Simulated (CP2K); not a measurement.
**C2H7NSi (SMILES [H]/N=C(/C)[SiH3]): GFN2-xTB**

Aim: the energy change on altering one bond length of C2H7NSi at GFN2-xTB, from 2 runs. 

The calculation is run with CP2K 2026.2.

3 further runs of the same task are left out: 1 that didn't finish, 2 set aside as unsound or not needed.

**1. The structure to begin with**

C2H7NSi has 11 atoms, charge 0, and is taken as a singlet. As SMILES, `[H]/N=C(/C)[SiH3]`. The shape is that of a GFN2-xTB optimisation.

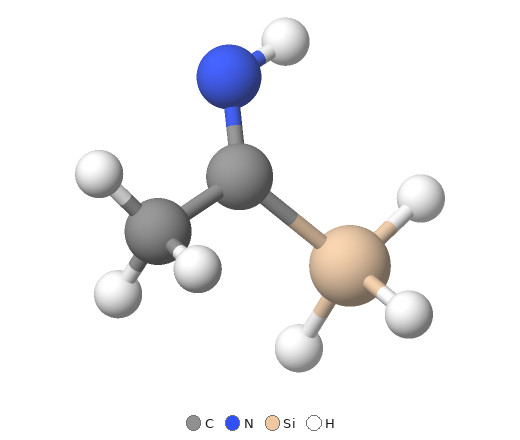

Viewed from a chosen angle; carbon grey, nitrogen blue, silicon light orange, hydrogen white.

**2. Energy and forces at GFN2-xTB**

Contents of molecule.xyz:

```xyz
11

C     -0.853090     1.245850    -0.054570
C     -0.390710    -0.117150     0.358790
N     -1.088340    -0.724470     1.217830
Si     1.205780    -0.762130    -0.478280
H     -0.073930     1.977040     0.152070
H     -1.758770     1.515920     0.482480
H     -1.047310     1.258470    -1.125830
H     -0.752420    -1.649270     1.480840
H      1.497120    -2.093250     0.056230
H      2.288920     0.170500    -0.168400
H      0.972750    -0.821500    -1.921160
```

Contents of calc.inp:

```
&GLOBAL
  PROJECT calc
  RUN_TYPE ENERGY_FORCE
  PRINT_LEVEL MEDIUM
&END

&FORCE_EVAL
  METHOD QS
  &DFT
    CHARGE 0
    MULTIPLICITY 1
    &QS
      METHOD XTB
      EPS_DEFAULT 1.0E-10
      &XTB
        GFN_TYPE TBLITE
        &TBLITE
          METHOD GFN2
        &END
        CHECK_ATOMIC_CHARGES F
      &END
    &END
    &POISSON
      PERIODIC NONE
      POISSON_SOLVER ANALYTIC
    &END
    &SCF
      SCF_GUESS ATOMIC
      EPS_SCF 1.0E-07
      MAX_SCF 150
      ADDED_MOS 8
      &DIAGONALIZATION
        ALGORITHM STANDARD
      &END
      &MIXING
        METHOD DIRECT_P_MIXING
        ALPHA 0.4
      &END
      &SMEAR ON
        METHOD FERMI_DIRAC
        ELECTRONIC_TEMPERATURE [K] 300
      &END
    &END
    &PRINT
      &MOMENTS
        PERIODIC F
        REFERENCE COM
        MAX_MOMENT 1
      &END
      &MO ON
        ENERGIES T
        OCCUPATION_NUMBERS T
        NDIGITS 6
        &EACH
          QS_SCF 0
        &END
        ADD_LAST NUMERIC
      &END
      &HIRSHFELD OFF
      &END
    &END
  &END
  &SUBSYS
    &CELL
      ABC [angstrom] 12 12.1 11.4
      PERIODIC NONE
    &END
    &TOPOLOGY
      COORD_FILE_NAME molecule.xyz
      COORD_FILE_FORMAT XYZ
      &CENTER_COORDINATES
      &END
    &END
  &END
  &PRINT
    &FORCES ON
    &END
  &END
&END
```

Run with:

```bash
$ OMP_NUM_THREADS=1 cp2k.psmp -i calc.inp -o calc.out
```

The log of the run:

```text
CP2K| version string:                                       CP2K version 2026.2
[...]
 GLOBAL| Method name                                                        CP2K
[...]
 GLOBAL| Run type                                                   ENERGY_FORCE
[...]
                             - Atoms:                                         11
[...]
                             - Spherical basis functions:                     28
[...]
 Number of electrons:                                                         24
[...]
  *** SCF run converged in    21 steps ***
[...]
  Fermi energy:                                                -0.28115070885628
[...]
 TB_DIPOLE| Moment [Debye]          1.13199708       0.32066744      -1.02889994
 TB_DIPOLE| Derivative [a.u.]       0.00000000       0.00000000       0.00000000
[...]
 ENERGY| Total FORCE_EVAL ( QS ) energy [hartree]            -12.459700585770442
 FORCES| Atomic forces [hartree/bohr]
 FORCES|   Atom     x               y               z               |f|
 FORCES|      1 -8.06221166E-05 -2.35949637E-04 -6.24237997E-05   2.57038689E-04
 FORCES|      2 -7.89174994E-05  2.84862394E-04 -2.92137744E-04   4.15594775E-04
 FORCES|      3 -1.31416149E-04 -1.04917968E-05  1.84620132E-04   2.26858712E-04
 FORCES|      4 -3.28322176E-05 -5.95263657E-05  6.16080311E-05   9.17436222E-05
 FORCES|      5  1.37931123E-04  1.20095848E-04  2.13356795E-05   1.84128267E-04
 FORCES|      6 -5.59169922E-05  3.00580528E-05  3.66327648E-05   7.32949931E-05
 FORCES|      7  7.32782364E-05 -1.91663650E-05  4.79177813E-05   8.96279155E-05
 FORCES|      8  1.11220679E-04 -1.38904819E-04 -1.35982264E-05   1.78464282E-04
 FORCES|      9 -7.02217743E-07 -2.65275650E-05 -4.76561428E-06   2.69613779E-05
 FORCES|     10  6.97481934E-05  3.18971256E-05 -2.21313424E-05   7.98250175E-05
 FORCES|     11 -1.17710404E-05  2.36531273E-05  4.29423375E-05   5.04189664E-05
 FORCES| Sum     4.23719762E-16 -2.85694049E-16  1.05655502E-16
 FORCES| Total atomic force                                       5.21845390E-16
[...]
```

Wall time 0.3 s (1 thread of Arm Neoverse V1, shared host).

**3. The distorted shape, same level**

Contents of molecule.xyz:

```xyz
11

C     -0.658869     1.233230     1.016696
C     -0.196489    -0.129770     1.430056
N     -0.894119    -0.737090     2.289096
Si     1.400001    -0.774750     0.592986
H      0.120291     1.964420     1.223336
H     -1.564549     1.503300     1.553746
H     -1.047310     1.258470    -1.125830
H     -0.558199    -1.661890     2.552106
H      1.691341    -2.105870     1.127496
H      2.483141     0.157880     0.902866
H      1.166971    -0.834120    -0.849894
```

Contents of calc.inp:

```
&GLOBAL
  PROJECT_NAME calc
  RUN_TYPE ENERGY_FORCE
  PRINT_LEVEL MEDIUM
&END GLOBAL
&FORCE_EVAL
  METHOD QUICKSTEP
  &DFT
    &QS
      METHOD XTB
      EPS_DEFAULT 1.0E-10
      &XTB
        GFN_TYPE TBLITE
        &TBLITE
          METHOD GFN2
        &END TBLITE
        CHECK_ATOMIC_CHARGES F
      &END XTB
    &END QS
    &POISSON
      PERIODIC NONE
      POISSON_SOLVER ANALYTIC
    &END POISSON
    &SCF
      SCF_GUESS ATOMIC
      EPS_SCF 1.0E-07
      MAX_SCF 150
      ADDED_MOS 8
      &DIAGONALIZATION
        ALGORITHM STANDARD
      &END DIAGONALIZATION
      &MIXING
        METHOD DIRECT_P_MIXING
        ALPHA 0.4
      &END MIXING
      &SMEAR ON
        METHOD FERMI_DIRAC
        ELECTRONIC_TEMPERATURE [K] 300
      &END SMEAR
    &END SCF
    &PRINT
      &MOMENTS
        PERIODIC F
        REFERENCE COM
        MAX_MOMENT 1
      &END MOMENTS
      &MO ON
        ENERGIES T
        OCCUPATION_NUMBERS T
        NDIGITS 6
        &EACH
          QS_SCF 0
        &END EACH
        ADD_LAST NUMERIC
      &END MO
      &HIRSHFELD OFF
      &END HIRSHFELD
    &END PRINT
  &END DFT
  &SUBSYS
    &CELL
      ABC 12 12.1 11.7
      PERIODIC NONE
    &END CELL
    &TOPOLOGY
      COORD_FILE_NAME molecule.xyz
      COORD_FILE_FORMAT XYZ
      &CENTER_COORDINATES
      &END CENTER_COORDINATES
    &END TOPOLOGY
  &END SUBSYS
  &PRINT
    &FORCES ON
    &END FORCES
  &END PRINT
&END FORCE_EVAL
```

Run with:

```bash
$ OMP_NUM_THREADS=1 cp2k.psmp calc.inp > calc.out
```

The log of the run:

```text
CP2K| version string:                                       CP2K version 2026.2
[...]
 GLOBAL| Method name                                                        CP2K
[...]
 GLOBAL| Run type                                                   ENERGY_FORCE
[...]
                             - Atoms:                                         11
[...]
                             - Spherical basis functions:                     28
[...]
 Number of electrons:                                                         24
[...]
  *** SCF run converged in    24 steps ***
[...]
  Fermi energy:                                                -0.34334571518683
[...]
 TB_DIPOLE| Moment [Debye]          1.46863074      -0.06746020       0.11033181
 TB_DIPOLE| Derivative [a.u.]       0.00000000       0.00000000       0.00000000
[...]
 ENERGY| Total FORCE_EVAL ( QS ) energy [hartree]            -12.320613494620096
 FORCES| Atomic forces [hartree/bohr]
 FORCES|   Atom     x               y               z               |f|
 FORCES|      1  2.76887319E-03 -1.59955415E-02 -4.40455078E-03   1.68203471E-02
 FORCES|      2  7.38172120E-04  1.70530942E-02 -2.29573689E-02   2.86075813E-02
 FORCES|      3 -9.12709804E-03 -1.84716199E-03  3.42440477E-03   9.92181808E-03
 FORCES|      4 -2.26809059E-04  1.00850091E-03 -3.54027716E-03   3.68809962E-03
 FORCES|      5 -1.69526532E-03  1.03498402E-04 -1.64332673E-02   1.65208024E-02
 FORCES|      6 -4.77746560E-03 -1.90970326E-04 -1.38537095E-02   1.46555762E-02
 FORCES|      7  1.03159842E-02 -7.48343217E-04  5.39213110E-02   5.49043471E-02
 FORCES|      8  1.66108772E-03  1.27241780E-03  1.16593065E-03   2.39534000E-03
 FORCES|      9  2.20103886E-04 -2.83163969E-04  7.07760217E-04   7.93443179E-04
 FORCES|     10  1.16008355E-04 -1.83734513E-04  6.48842893E-04   6.84261214E-04
 FORCES|     11  6.40859335E-06 -1.88595802E-04  1.32092409E-03   1.33433500E-03
 FORCES| Sum    -3.60090647E-16  8.59772323E-17  2.95770353E-16
 FORCES| Total atomic force                                       4.73853838E-16
[...]
```

Run time: 0.3 s. Hardware: 1 thread of Arm Neoverse V1, shared host.

**4. What came out**

Level: GFN2-xTB.

```
                                                         quantity         value
                                        first shape: total energy  -12.45970 Eh
           first shape: dipole moment (from atomic charges alone)        1.56 D
                                         first shape: HOMO energy      -9.60 eV
                                         first shape: LUMO energy      -6.75 eV
                                       first shape: HOMO–LUMO gap       2.85 eV
                            first shape: largest force on an atom    0.021 eV/Å
                                    distorted shape: total energy  -12.32061 Eh
       distorted shape: dipole moment (from atomic charges alone)        1.47 D
                                     distorted shape: HOMO energy      -9.83 eV
                                     distorted shape: LUMO energy      -8.86 eV
                                   distorted shape: HOMO–LUMO gap       0.97 eV
                        distorted shape: largest force on an atom    2.823 eV/Å
energy change with the C1–H7 bond stretched from 1.089 to 2.178 Å      3.785 eV
```

What this shows: One bond (distorted shape) is far stretched, which a spin-restricted single reference describes badly. With the C1–H7 bond stretched from 1.089 to 2.178 Å the energy rises by 3.78 eV (87 kcal/mol). A restricted reference can't describe the breaking bond well at this length. The dipole (first shape) comes from point charges on the atoms alone, without atomic dipoles, so it is partial. The dipole (distorted shape) comes from point charges on the atoms alone, without atomic dipoles, so it is partial.
